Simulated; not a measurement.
# CaYI3: the cost of one run

Computed with an electronic-structure code (DFT PBE, scalar-relativistic, plane waves, PAW, unless a step's input says otherwise).

## (1) The starting structure

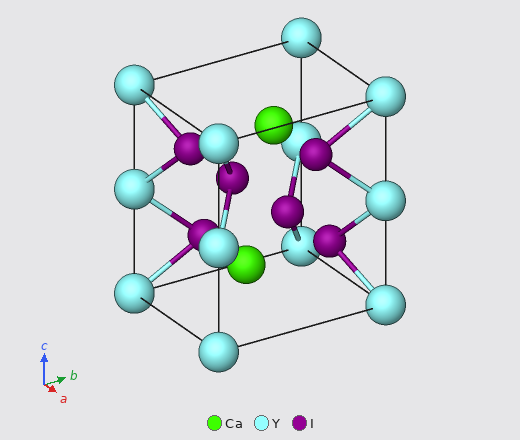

The starting structure, seen slightly off an axis (calcium green, yttrium teal, iodine purple). Atoms on the faces are drawn again on the opposite ones.

Coordinates:

```cif
data_structure
_symmetry_space_group_name_H-M 'P6_3/mmc'
_symmetry_Int_Tables_number 194
_cell_length_a 8.9784
_cell_length_b 8.9784
_cell_length_c 7.5418
_cell_angle_alpha 90.000
_cell_angle_beta 90.000
_cell_angle_gamma 120.000
_cell_volume 526.50
loop_
_atom_site_label
_atom_site_type_symbol
_atom_site_symmetry_multiplicity
_atom_site_Wyckoff_symbol
_atom_site_fract_x
_atom_site_fract_y
_atom_site_fract_z
_atom_site_occupancy
Ca1 Ca 2 d 0.33333 0.66667 0.75000 1
Y1 Y 2 a 0.00000 0.00000 0.00000 1
I1 I 6 h 0.83333 0.66667 0.75000 1
```

The cell is invented: perovskite family, AX3 layers stacked AB|A (P6_3/mmc, No. 194). The dimensions are guesses.

## (2) A first look at the guess

File input.yaml:

```yaml
crystal:
  lattice:
    - [8.97835371, 0.0, 0.0]
    - [-4.48917686, 7.7754824, 0.0]
    - [0.0, 0.0, 7.54181712]
  atoms:
    - { symbol: Ca, position: [0.33333333, 0.66666667, 0.75] }
    - { symbol: Ca, position: [0.66666667, 0.33333333, 0.25] }
    - { symbol: "Y", position: [0.0, 0.0, 0.0] }
    - { symbol: "Y", position: [0.0, 0.0, 0.5] }
    - { symbol: I, position: [0.83333333, 0.66666667, 0.75] }
    - { symbol: I, position: [0.33333333, 0.16666667, 0.75] }
    - { symbol: I, position: [0.83333333, 0.16666667, 0.75] }
    - { symbol: I, position: [0.16666667, 0.33333333, 0.25] }
    - { symbol: I, position: [0.66666667, 0.83333333, 0.25] }
    - { symbol: I, position: [0.16666667, 0.83333333, 0.25] }
basis:
  ecutwfc: 420
kpoints:
  mp_grid: { grid: [3, 3, 2] }
hamiltonian:
  xc: pbe
scf:
  occupations: { method: gaussian, width: 0.1 }
  lower_state_search: "off"
output:
  forces: true
  stress: true
  eigenvalues: true
```

Command:

```sh
dft run input.yaml --threads 1 --pin off --max-ram 2560MiB --backend cpu --events-out ev --progress --plain --runs-dir out
```

**Question.** How long does this run take on 1 thread of Intel Xeon 6975P-C (Granite Rapids), shared host, and how much memory does it need?

About 10 s, with a peak of 0.83 GiB.
